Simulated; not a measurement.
# Calculations on Rb₁₆H

## 1. Relaxation

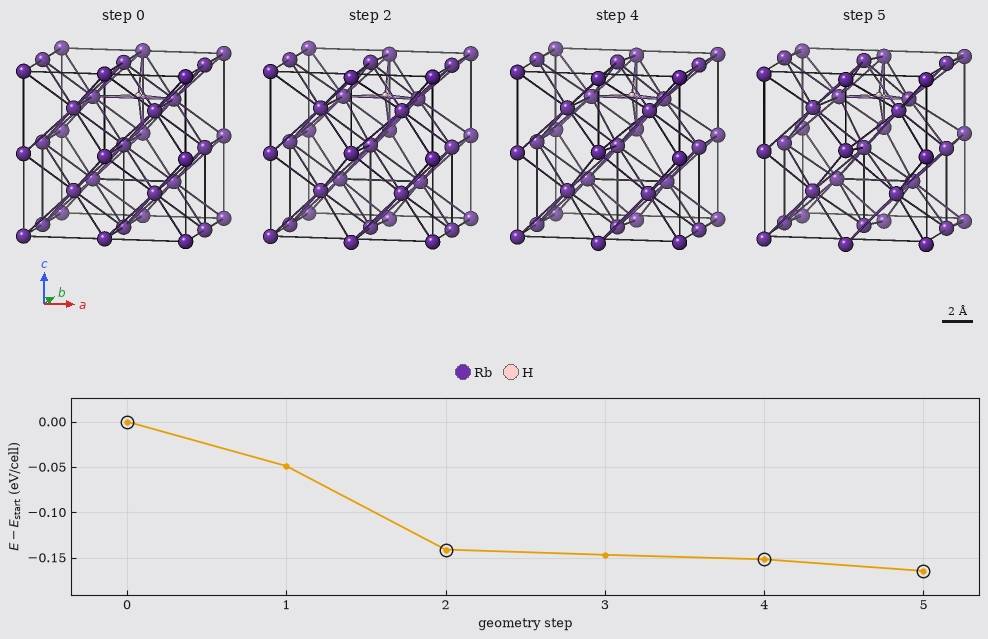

Frames of a relaxation of a defect cell of composition Rb$_{16}$H, marked on the history of the run. The picture is a ball-and-stick view of the cell of the calculation, seen slightly off an axis.

It is an interstitial H in bcc Rb. The run was meant to prepare an end point of a later path (interstitial hop) calculation, from a guessed geometry; whether the relaxed structure still is that end point isn't judged here.

Theory: DFT PBE-D3(BJ), scalar-relativistic, plane waves, PAW.

The input:
```yaml
crystal:
  lattice:
    - [11.18, 0.0, 0.0]
    - [0.0, 11.18, 0.0]
    - [0.0, 0.0, 11.18]
  atoms:
    - { symbol: Rb, position: [0.0, 0.0, 0.0] }
    - { symbol: Rb, position: [0.5, 0.0, 0.0] }
    - { symbol: Rb, position: [0.0, 0.5, 0.0] }
    - { symbol: Rb, position: [0.0, 0.0, 0.5] }
    - { symbol: Rb, position: [0.25, 0.25, 0.25] }
    - { symbol: Rb, position: [0.5, 0.5, 0.0] }
    - { symbol: Rb, position: [0.5, 0.0, 0.5] }
    - { symbol: Rb, position: [0.75, 0.25, 0.25] }
    - { symbol: Rb, position: [0.0, 0.5, 0.5] }
    - { symbol: Rb, position: [0.25, 0.75, 0.25] }
    - { symbol: Rb, position: [0.25, 0.25, 0.75] }
    - { symbol: Rb, position: [0.5, 0.5, 0.5] }
    - { symbol: Rb, position: [0.75, 0.75, 0.25] }
    - { symbol: Rb, position: [0.75, 0.25, 0.75] }
    - { symbol: Rb, position: [0.25, 0.75, 0.75] }
    - { symbol: Rb, position: [0.75, 0.75, 0.75] }
    - { symbol: H, position: [0.5023137, 0.8757777, 0.7474385] }
basis:
  ecutwfc: 420.0
kpoints:
  mp_grid: { grid: [2, 2, 2] }
hamiltonian:
  xc: pbe
  dispersion: d3bj
scf:
  occupations: { method: fermi_dirac, width: 0.1 }
  lower_state_search: "off"
relax:
  f_tol: 0.03
  max_steps: 60
  adjacent_minimum: "off"
```

Launched with:
```bash
dft run input.yaml --threads 4 --pin off --max-ram 10240MiB --backend cpu --events-out ev --progress --plain --runs-dir out
```

**What happens along the run?**

The largest moves, 0.39 Å, are those of Rb2, Rb7, Rb15 and Rb16. Rb2 goes roughly along −c. By element the largest moves are Rb 0.39 Å, H 0.04 Å. The cell stays as it was. Near-neighbour distances that change, for instance: Rb15–Rb16 5.590 → 4.822 Å, Rb2–Rb15 4.841 → 4.460 Å, Rb10–Rb13 5.590 → 5.229 Å, Rb1–Rb3 5.590 → 5.241 Å. Bond angles that change, for instance: Rb7–H17–Rb16 102.6° → 105.2°. Over 5 geometry steps the energy falls by 0.165 eV per cell of the calculation. Largest force component: 0.2 eV/Å at the start, 0.012 eV/Å at the end. From step 0 to 2: Rb atoms move most (0.25 Å), energy −0.141 eV per cell of the calculation. From step 2 to 4: Rb atoms move most (0.08 Å), energy −10.8 meV per cell of the calculation. From step 4 to 5: Rb atoms move most (0.18 Å), energy −12.8 meV per cell of the calculation.

```csv
step,"E − E(0), meV/atom","largest force component, eV/Å"
0,0.00,0.2044
1,-2.88,0.1751
2,-8.30,0.0339
3,-8.64,0.0230
4,-8.94,0.0183
5,-9.69,0.0117
```

## 2. Relaxation

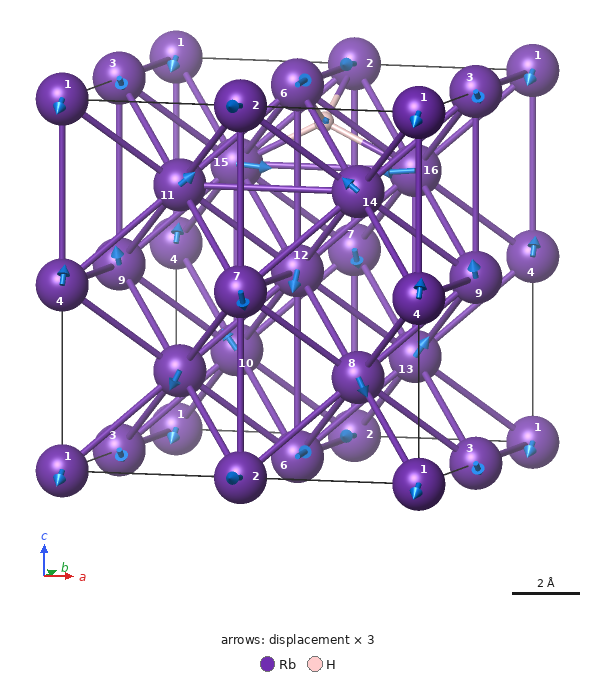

A relaxation of a defect cell of composition Rb16H. The starting structure is drawn; blue arrows show the displacements, magnified 3 times.

The picture is a ball-and-stick view of the cell of the calculation, seen slightly off an axis.

It is an interstitial H in bcc Rb. The run was meant to prepare an end point of a later path (interstitial hop) calculation, from a guessed geometry; whether the relaxed structure still is that end point isn't judged here.

These are results of an electronic-structure code, DFT PBE-D3(BJ), scalar-relativistic, plane waves, PAW, not measurements. (plane-wave cutoff 420 eV; k-point mesh 2 × 2 × 2; occupations fermi dirac; smearing width 0.1 eV; no spin polarisation; atoms relaxed in a fixed cell; force threshold 0.03 eV/Å; at most 60 steps)

**Atoms of which element are displaced furthest, and by how much?**

Rubidium: up to 0.37 Å, against 0.07 Å for hydrogen.

**What did the optimiser do to the structure, and how much energy did it gain?**

Over 6 geometry steps the energy falls by 0.166 eV per cell of the calculation. Largest force component: 0.21 eV/Å at the start, 0.0068 eV/Å at the end. The largest moves, 0.37 Å, are those of Rb atoms. Largest moves by element: Rb 0.37 Å, H 0.07 Å. The cell stays as it was. Near-neighbour distances that change, for instance: Rb–Rb 5.590 → 4.851 Å, Rb–Rb 4.841 → 4.462 Å, H–Rb 3.183 → 2.819 Å, Rb–Rb 5.590 → 5.251 Å. Cost: 72 s on 4 threads of Intel(R) Xeon(R) Platinum 8375C CPU @ 2.90GHz (Ice Lake), with other jobs on the host, peak memory 2.9 GiB.

## 3. Path

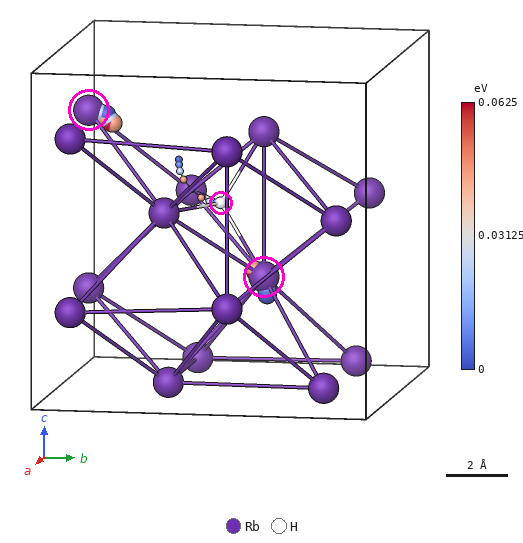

NEB run on Rb with an interstitial H (17 atoms in the cell). Images are numbered from 0 (start) to 8 (end). The start is drawn whole; smaller spheres mark the moving atoms (Rb, H) in the later images, joined by lines and coloured by the energy of the image relative to the start. A ball-and-stick model of the simulation cell (origin moved), seen slightly off an axis. The atoms that move most are ringed. Bonds to atoms that aren't drawn are left out.

Computed with DFT PBE-D3(BJ), scalar-relativistic, plane waves, PAW. Set-up: plane-wave cutoff 420 eV; k-point mesh 2 × 2 × 2; Fermi-Dirac smearing 0.1 eV; 7 movable images; climbing image; force threshold 0.05 eV/Å; iteration limit 22; starting path by straight interpolation.

> What moves, how far, and at what cost in energy?

The H atom travels furthest, 1.98 Å from end to end, along [0 −1 1], on a path that bends up to 0.39 Å away from the straight line. At the highest image its nearest neighbour (Rb) is 2.87 Å away, against 2.81 Å at the start, and the surrounding atoms stand up to 0.57 Å off the mean of their end positions. The barrier is about 0.062 eV in both directions, with image 4 at the top; the ends have nearly the same energy. The band converged in 8 iterations, with a climbing image at the top.
